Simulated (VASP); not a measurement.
# Al$_{3}$GaN$_{4}$: geometry relaxation (part 1 of 3)

- system: Al$_{3}$GaN$_{4}$ (16 atoms in the cell)
- method: Kohn-Sham DFT of a periodic cell, PBEsol, VASP PAW PBE potentials, recommended, no spin polarisation (VASP 6.6.1)

The structure was built on a prototype by a generator; it need not be a known phase.

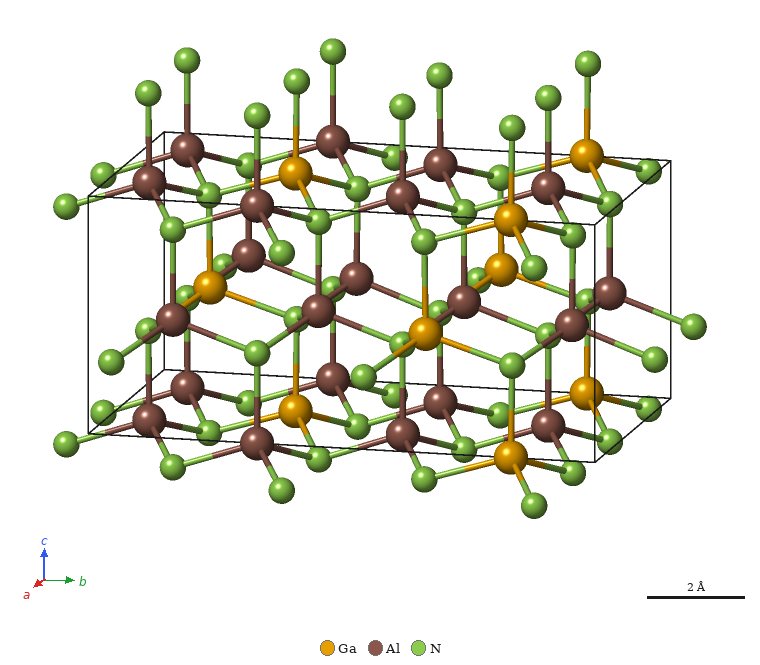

Figure 1. The structure as given in the input (ball-and-stick view of the cell 2 times as large as that of the calculation, set on its symmetry axes, seen slightly off an axis; bonded neighbours outside the cell are drawn too). Near neighbours in the crystal (not all of them lie inside the picture): Ga has 4 N at 1.94 to 1.95 Å; Al has 4 N at 1.89 to 1.91 Å; N has 2 Al at 1.89 Å and 2 Ga at 1.94 to 1.95 Å; N has 3 Al at 1.89 to 1.90 Å and 1 Ga at 1.94 Å; N has 4 Al at 1.90 to 1.91 Å.

## INCAR
```
SYSTEM = Al3GaN4
  PREC = Accurate
  ENCUT = 600
  EDIFF = 1E-7
  ISMEAR = 0
  SIGMA = 0.03
  LREAL = .FALSE.
  LASPH = .TRUE.
  NELM = 80
  ALGO = Normal
  ISIF = 3
  LWAVE = .FALSE.
  LCHARG = .FALSE.
  GGA = PS
  IBRION = 2
  NSW = 90
  EDIFFG = -0.005
  LUSENCCL = .FALSE.
```

## KPOINTS
```
regular mesh
0
G
  6 6 6
  0 0 0
```

## POSCAR
```
Al3GaN4                                 
1.0
   -0.0000000000      0.0000000000     -5.0413934972
    3.1285253285      5.4187648190     -0.0000000000
    3.1257930640     -5.4171873453      0.0000000000
  Ga              Al              N             
     2     6     8
Direct
     0.9991588178479666    0.1657892257217724    0.3315784414435510
     0.4991588178479666    0.3342107742782276    0.6684215585564491
     0.0001933282986437    0.1652554202635929    0.8338015113401964
     0.0003150496890443    0.6669100806146117    0.3338201512292297
     0.0001933282986437    0.6685461010765972    0.8338015113401962
     0.5001933282986437    0.3347445797364071    0.1661984886598035
     0.5003150496890444    0.8330899193853883    0.6661798487707703
     0.5001933282986437    0.8314538989234028    0.1661984886598037
     0.6121314470139276    0.1633574116100238    0.3267148132200531
     0.6233297659790110    0.1626884289742615    0.8366298713256749
     0.6213484968937414    0.6668834868166365    0.3337669636332791
     0.6233297659790110    0.6739414523514062    0.8366298713256741
     0.1121314470139275    0.3366425883899762    0.6732851867799470
     0.1233297659790112    0.3373115710257384    0.1633701286743251
     0.1213484968937413    0.8331165131833635    0.6662330363667210
     0.1233297659790112    0.8260585476485938    0.1633701286743259
```

Launch command:
```bash
cat potpaw_PBE.64/Ga_d/POTCAR potpaw_PBE.64/Al/POTCAR potpaw_PBE.64/N/POTCAR > POTCAR
mpirun -np 1 vasp_std > vasp.out
```

## OSZICAR
```
N       E                     dE             d eps       ncg     rms          rms(c)
DAV:   1     0.941846335716E+03    0.94185E+03   -0.40273E+04  5856   0.228E+03
DAV:   2     0.647768896711E+02   -0.87707E+03   -0.83782E+03  6064   0.637E+02
DAV:   3    -0.123196376098E+03   -0.18797E+03   -0.18211E+03  6403   0.212E+02
DAV:   4    -0.137040624698E+03   -0.13844E+02   -0.13762E+02  6893   0.636E+01
DAV:   5    -0.137458162557E+03   -0.41754E+00   -0.41655E+00  7071   0.112E+01    0.227E+01
DAV:   6    -0.120124163775E+03    0.17334E+02   -0.71741E+01  8901   0.632E+01    0.766E+00
DAV:   7    -0.120308098015E+03   -0.18393E+00   -0.57557E+00  6200   0.135E+01    0.545E+00
DAV:   8    -0.120193438547E+03    0.11466E+00   -0.79930E-01  7834   0.937E+00    0.102E+00
DAV:   9    -0.120160408652E+03    0.33030E-01   -0.18116E-01  8434   0.576E+00    0.546E-01
DAV:  10    -0.120160509854E+03   -0.10120E-03   -0.20745E-02  6501   0.846E-01    0.260E-01
DAV:  11    -0.120160870257E+03   -0.36040E-03   -0.23088E-03  7799   0.301E-01    0.761E-02
DAV:  12    -0.120160897915E+03   -0.27659E-04   -0.36888E-04  7312   0.121E-01    0.289E-02
DAV:  13    -0.120160907673E+03   -0.97578E-05   -0.60258E-05  6793   0.674E-02    0.114E-02
DAV:  14    -0.120160907637E+03    0.35892E-07   -0.12027E-05  7024   0.269E-02    0.656E-03
DAV:  15    -0.120160907041E+03    0.59666E-06   -0.68034E-06  7481   0.247E-02    0.348E-03
DAV:  16    -0.120160907027E+03    0.13357E-07   -0.12721E-06  5928   0.702E-03    0.278E-03
DAV:  17    -0.120160906933E+03    0.94709E-07   -0.12672E-07  3496   0.218E-03
   1 F= -.12016091E+03 E0= -.12016091E+03  d E =-.120161E+03
       N       E                     dE             d eps       ncg     rms          rms(c)
DAV:   1    -0.120160947707E+03   -0.40680E-04   -0.18841E-03  7215   0.412E-01    0.395E-02
DAV:   2    -0.120160926701E+03    0.21007E-04   -0.18747E-04  8015   0.184E-01    0.177E-02
DAV:   3    -0.120160919741E+03    0.69596E-05   -0.20964E-05  9451   0.517E-02    0.692E-03
DAV:   4    -0.120160918607E+03    0.11339E-05   -0.60110E-06  8010   0.164E-02    0.271E-03
DAV:   5    -0.120160918388E+03    0.21960E-06   -0.86642E-07  6810   0.542E-03    0.117E-03
DAV:   6    -0.120160918393E+03   -0.55702E-08   -0.76418E-08  3176   0.197E-03
   2 F= -.12016092E+03 E0= -.12016092E+03  d E =-.114605E-04
```

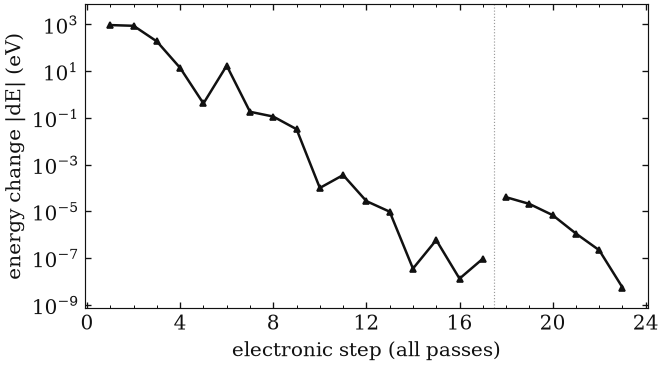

Figure 2. Convergence of the self-consistent field: energy change |dE| against the electronic step. Each stretch between dotted lines is the SCF of one geometry step of a relaxation. The 2 ionic steps take 6 to 17 electronic steps each. The density is held fixed in the first few steps, and dE rises again when its update begins.

## Parts of OUTCAR
```
SYSTEM = Al3GaN4
   PREC = Accurate
   ENCUT = 600
   EDIFF = 1E-7
   ISMEAR = 0
   LREAL = .FALSE.
   LASPH = .TRUE.
   NELM = 80
   ISIF = 3
   GGA = PS
   IBRION = 2
   NSW = 90
   EDIFFG = -0.005

 ion  position               nearest neighbor table
   1  0.999  0.166  0.332-  13 1.94  14 1.94  16 1.94   9 1.95   6 3.10   8 3.10   6 3.11   8 3.11
                             3 3.11   5 3.11   4 3.13   4 3.13   3 3.14   5 3.14
   2  0.499  0.334  0.668-   9 1.94  10 1.94  12 1.94  13 1.95   3 3.10   5 3.10   3 3.11   5 3.11
                             6 3.11   8 3.11   7 3.13   7 3.13   6 3.14   8 3.14
   3  0.000  0.165  0.834-  13 1.89  14 1.89  10 1.90  15 1.90   7 3.10   6 3.10   6 3.10   7 3.10
                             2 3.10   5 3.11   2 3.11   1 3.11   4 3.12   4 3.13   1 3.14   5 3.15
   4  0.000  0.667  0.334-  16 1.89  14 1.89  15 1.90  11 1.91   8 3.10   6 3.10   7 3.10   7 3.10
                             8 3.10   6 3.10   5 3.12   3 3.12   1 3.13   1 3.13   5 3.13   3 3.13
   5  0.000  0.669  0.834-  13 1.89  16 1.89  12 1.90  15 1.90   7 3.10   8 3.10   8 3.10   7 3.10
                             2 3.10   3 3.11   2 3.11   1 3.11   4 3.12   4 3.13   1 3.14   3 3.15
   6  0.500  0.335  0.166-   9 1.89  10 1.89  14 1.90  11 1.90   4 3.10   3 3.10   3 3.10   4 3.10
                             1 3.10   8 3.11   1 3.11   2 3.11   7 3.12   7 3.13   2 3.14   8 3.15
   7  0.500  0.833  0.666-  12 1.89  10 1.89  11 1.90  15 1.91   5 3.10   3 3.10   4 3.10   4 3.10
                             5 3.10   3 3.10   8 3.12   6 3.12   2 3.13   2 3.13   8 3.13   6 3.13
   8  0.500  0.831  0.166-   9 1.89  12 1.89  16 1.90  11 1.90   4 3.10   5 3.10   5 3.10   4 3.10
                             1 3.10   6 3.11   1 3.11   2 3.11   7 3.12   7 3.13   2 3.14   6 3.15
   9  0.612  0.163  0.327-   6 1.89   8 1.89   2 1.94   1 1.95
  10  0.623  0.163  0.837-   6 1.89   7 1.89   3 1.90   2 1.94
  11  0.621  0.667  0.334-   8 1.90   6 1.90   7 1.90   4 1.91
  12  0.623  0.674  0.837-   8 1.89   7 1.89   5 1.90   2 1.94
  13  0.112  0.337  0.673-   3 1.89   5 1.89   1 1.94   2 1.95
  14  0.123  0.337  0.163-   3 1.89   4 1.89   6 1.90   1 1.94
  15  0.121  0.833  0.666-   5 1.90   3 1.90   4 1.90   7 1.91
  16  0.123  0.826  0.163-   5 1.89   4 1.89   8 1.90   1 1.94

  LATTYP: Found a base centered orthorhombic cell.
 ALAT       =     6.2570506546
 B/A-ratio  =     1.7310423625
 C/A-ratio  =     0.8057140297

  Lattice vectors:

 A1 = (  -3.1257930640,   5.4171873453,   0.0000000000)
 A2 = (   6.2543183925,   0.0015774737,   0.0000000000)
 A3 = (   0.0000000000,   0.0000000000,  -5.0413934972)

Analysis of symmetry for initial positions (statically):
=====================================================================
 Subroutine PRICEL returns:
 Original cell was already a primitive cell.

 Routine SETGRP: Setting up the symmetry group for a
 base centered orthorhombic supercell.

 Subroutine GETGRP returns: Found  4 space group operations
 (whereof  2 operations were pure point group operations)
 out of a pool of  8 trial point group operations.

The static configuration has the point symmetry C_1h.
 The point group associated with its full space group is C_2v.

Analysis of symmetry for dynamics (positions and initial velocities):
=====================================================================
 Subroutine PRICEL returns:
 Original cell was already a primitive cell.

 Routine SETGRP: Setting up the symmetry group for a
 base centered orthorhombic supercell.

 Subroutine GETGRP returns: Found  4 space group operations
 (whereof  2 operations were pure point group operations)
 out of a pool of  8 trial point group operations.

The dynamic configuration has the point symmetry C_1h.
 The point group associated with its full space group is C_2v.

 Subroutine INISYM returns: Found  4 space group operations
 (whereof  2 operations are pure point group operations),
 and found     1 'primitive' translations

----------------------------------------------------------------------------------------

                                     Primitive cell

  volume of cell :     170.8314

  direct lattice vectors                    reciprocal lattice vectors
    -0.000000000  0.000000000 -5.041393497     0.000000000 -0.000000000 -0.198357855
     3.128525328  5.418764819 -0.000000000     0.159866259  0.092245073  0.000000000
     3.125793064 -5.417187345  0.000000000     0.159912812 -0.092325705 -0.000000000

  length of vectors
     5.041393497  6.257050655  6.254318589     0.198357855  0.184570784  0.184651410

  position of ions in fractional coordinates (direct lattice)
     0.999158818  0.165789226  0.331578441
     0.499158818  0.334210774  0.668421559
     0.000193328  0.165255420  0.833801511
     0.000315050  0.666910081  0.333820151
     0.000193328  0.668546101  0.833801511
     0.500193328  0.334744580  0.166198489
     0.500315050  0.833089919  0.666179849
     0.500193328  0.831453899  0.166198489
     0.612131447  0.163357412  0.326714813
     0.623329766  0.162688429  0.836629871
     0.621348497  0.666883487  0.333766964
     0.623329766  0.673941452  0.836629871
     0.112131447  0.336642588  0.673285187
     0.123329766  0.337311571  0.163370129
     0.121348497  0.833116513  0.666233036
     0.123329766  0.826058548  0.163370129

  ion indices of the primitive-cell ions
   primitive index   ion index
                 1           1
                 2           2
                 3           3
                 4           4
                 5           5
                 6           6
                 7           7
                 8           8
                 9           9
                10          10
                11          11
                12          12
                13          13
                14          14
                15          15
                16          16

----------------------------------------------------------------------------------------

 KPOINTS: regular mesh

Automatic generation of k-mesh.
 Grid dimensions read from file:
 generate k-points for:    6    6    6

 Generating k-lattice:

  Cartesian coordinates                     Fractional coordinates (reciprocal lattice)
     0.000000000 -0.000000000 -0.033059642     0.166666667  0.000000000  0.000000000
     0.026644377  0.015374179  0.000000000     0.000000000  0.166666667  0.000000000
     0.026652135 -0.015387618 -0.000000000     0.000000000 -0.000000000  0.166666667

  Length of vectors
     0.033059642  0.030761797  0.030775235

  Shift w.r.t. Gamma in fractional coordinates (k-lattice)
     0.000000000  0.000000000  0.000000000

 Subroutine IBZKPT returns following result:
 ===========================================

 Found     52 irreducible k-points:

 Following reciprocal coordinates:
            Coordinates               Weight
  0.000000  0.000000  0.000000      1.000000
  0.166667  0.000000  0.000000      2.000000
  0.333333  0.000000  0.000000      2.000000
  0.500000  0.000000  0.000000      1.000000
  0.000000  0.166667  0.000000      4.000000
  0.166667  0.166667  0.000000      8.000000
  0.333333  0.166667  0.000000      8.000000
  0.500000  0.166667  0.000000      4.000000
  0.000000  0.333333  0.000000      4.000000
  0.166667  0.333333  0.000000      8.000000
  0.333333  0.333333  0.000000      8.000000
  0.500000  0.333333  0.000000      4.000000
  0.000000  0.500000  0.000000      2.000000
  0.166667  0.500000  0.000000      4.000000
  0.333333  0.500000  0.000000      4.000000
  0.500000  0.500000  0.000000      2.000000
  0.000000  0.000000  0.166667      2.000000
  0.166667  0.000000  0.166667      4.000000
  0.333333  0.000000  0.166667      4.000000
  0.500000  0.000000  0.166667      2.000000
  0.000000  0.166667  0.166667      4.000000
  0.166667  0.166667  0.166667      8.000000
  0.333333  0.166667  0.166667      8.000000
  0.500000  0.166667  0.166667      4.000000
 [... further k-points ...]
   k-points           NKPTS =     52   k-points in BZ     NKDIM =     52   number of bands    NBANDS=     51
   number of dos      NEDOS =    301   number of ions     NIONS =     16
   total plane-waves  NPLWV = 100000
   dimension x,y,z NGX =    40 NGY =   50 NGZ =   50
   dimension x,y,z NGXF=    80 NGYF=  100 NGZF=  100
   ions per type =               2   6   8
   NGX,Y,Z   is equivalent  to a cutoff of  13.19, 13.28, 13.29 a.u.
   NGXF,Y,Z  is equivalent  to a cutoff of  26.38, 26.57, 26.58 a.u.
 SYSTEM =  Al3GaN4
   PREC   = accura    normal or accurate (medium, high low for compatibility)
   ISTART =      0    job   : 0-new  1-cont  2-samecut
   ICHARG =      2    charge: 1-file 2-atom 10-const
   ISPIN  =      1    spin polarized calculation?
   LNONCOLLINEAR =      F non collinear calculations
   LSORBIT =      F    spin-orbit coupling
   LASPH  =      T    aspherical Exc in radial PAW
   ENCUT  =  600.0 eV  44.10 Ry    6.64 a.u.  10.07 12.50 12.49*2*pi/ulx,y,z
   NELM   =     80;   NELMIN=  2; NELMDL= -5     # of ELM steps
   EDIFF  = 0.1E-06   stopping-criterion for ELM
   LREAL  =      F    real-space projection
   EDIFFG = -.5E-02   stopping-criterion for IOM
   NSW    =     90    number of steps for IOM
   IBRION =      2    ionic relax: 0-MD 1-quasi-New 2-CG
   NFREE  =      1    steps in history (QN), initial steepest desc. (CG)
   ISIF   =      3    stress and relaxation
   ISYM   =      2    0-nonsym 1-usesym 2-fastsym
   POTIM  = 0.5000    time-step for ionic-motion
   TEBEG  =    0.0;   TEEND  =   0.0 temperature during run
   PSTRESS=    0.0 pullay stress
   NELECT =      84.0000    total number of electrons
   NUPDOWN=      -1.0000    fix difference up-down
   EMIN   =  10.00;   EMAX   =-10.00  energy-range for DOS
   EFERMI =   0.00;   METHOD = LEGACY
   ISMEAR =     0;   SIGMA  =   0.03  broadening in eV -4-tet -1-fermi 0-gaus
   EFERMI_NEDOS =   21; number of points for ismear=-14 and -15
   IALGO  =     38    algorithm
   IMIX   =      4    mixing-type and parameters
     AMIX     =   0.40;   BMIX     =  1.00
     AMIX_MAG =   1.60;   BMIX_MAG =  1.00
  volume/ion in A,a.u.               =      10.68        72.05
  Fermi-wavevector in a.u.,A,eV,Ry     =   1.292147  2.441804 22.716897  1.669645
  Thomas-Fermi vector in A             =   2.423873
   LORBIT       =      0    0 simple, 1 ext, 2 COOP (PROOUT), +10 PAW based schemes
   GGA     = PS    functional components
   LHFCALC =     F    Hartree Fock is set to
   AEXX    =    0.0000 exact exchange contribution
   IVDW    =     0    specifies the selected vdW correction
   LEPSILON=     F    determine dielectric tensor
   LRPA    =     F    only Hartree local field effects (RPA)
 conjugate gradient relaxation of ions
 non-spin polarized calculation
 Gauss-broadening in eV      SIGMA  =   0.03
  energy-cutoff  :      600.00
  volume of cell :      170.83
 maximum number of plane-waves:      5744
   NGX = 21   NGY = 25   NGZ = 25

--------------------------------------- Ionic step        1  -------------------------------------------

 number of electron      84.0000005 magnetization

 Free energy of the ion-electron system (eV)
  ---------------------------------------------------
  ext. energy  EPLUGINS =         0.00000000
  ---------------------------------------------------
  free energy    TOTEN  =      -120.16090693 eV

  energy without entropy =     -120.16090693  energy(sigma->0) =     -120.16090693

------------------------ aborting loop because EDIFF is reached ----------------------------------------

  FORCE on cell =-STRESS in cart. coord.  units (eV):
  Direction    XX          YY          ZZ          XY          YZ          ZX
  --------------------------------------------------------------------------------------
  -------------------------------------------------------------------------------------
  Total        0.0534213      0.0415267     -0.0077262     -0.0103010     -0.0000000      0.0000000
  in kB        0.5010223      0.3894669     -0.0724615     -0.0966098     -0.0000000      0.0000000
  external PRESSURE =       0.2726759 kB  Pullay stress =       0.0000000 kB

 VOLUME and BASIS-vectors are now :
 -----------------------------------------------------------------------------
  energy-cutoff  :      600.00
  volume of cell :      170.83
      direct lattice vectors                 reciprocal lattice vectors
    -0.000000000  0.000000000 -5.041393497     0.000000000 -0.000000000 -0.198357855
     3.128525328  5.418764819 -0.000000000     0.159866259  0.092245073  0.000000000
     3.125793064 -5.417187345  0.000000000     0.159912812 -0.092325705 -0.000000000

 POSITION                                       TOTAL-FORCE (eV/Angst)
```

The PBEsol cell relaxation behind this (16 atoms in its input) took 15 min of wall time on one NVIDIA H100 GPU, with one MPI rank of AMD EPYC 7R13 (Zen 3). The host and GPU were shared with other jobs, which can slow a run.
